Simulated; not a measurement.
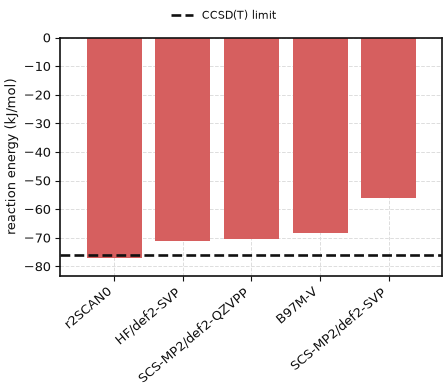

Electronic reaction energy of GaHOF₂ ([OH][Ga]([F])[F]) + HI (I) → GaIF₂ ([F][Ga]([F])[I]) + H₂O (O) (SMILES in brackets) at several levels (functionals in def2-TZVPP unless a basis is named), isolated molecules at PBE0-D4 triple-zeta geometries, minima by their frequencies, no zero-point or thermal terms. The line is frozen-core CCSD(T) at the basis limit (MP2 extrapolated from triple and quadruple zeta, plus CCSD(T) less MP2 in a smaller set). No dispersion term is added to r2SCAN0. The distance of HF/def2-SVP, SCS-MP2/def2-QZVPP and SCS-MP2/def2-SVP to the limit includes basis error. Core potentials past Kr. The limit lies 10.1 kJ/mol from CCSD(T)/def2-TZVPP, so the line itself is uncertain by a part of that.

**What range do the values span, the line included?**

From −77.1 kJ/mol (r2SCAN0) to −56.2 kJ/mol (SCS-MP2/def2-SVP).

**What do zero-point energy and temperature add?**

Zero-point change 8.4 kJ/mol; at 298.15 K and 1 bar the CCSD(T) limit plus thermal terms gives an enthalpy of reaction of −66.0 and a free energy of −66.5 kJ/mol (harmonic PBE0-D4 modes, ideal gas).

Note: no scalar relativity up to krypton; outer-core shells are correlated without core-valence functions, which makes the correlated values less sure; spin-orbit coupling is left out, and with I it can shift these values.
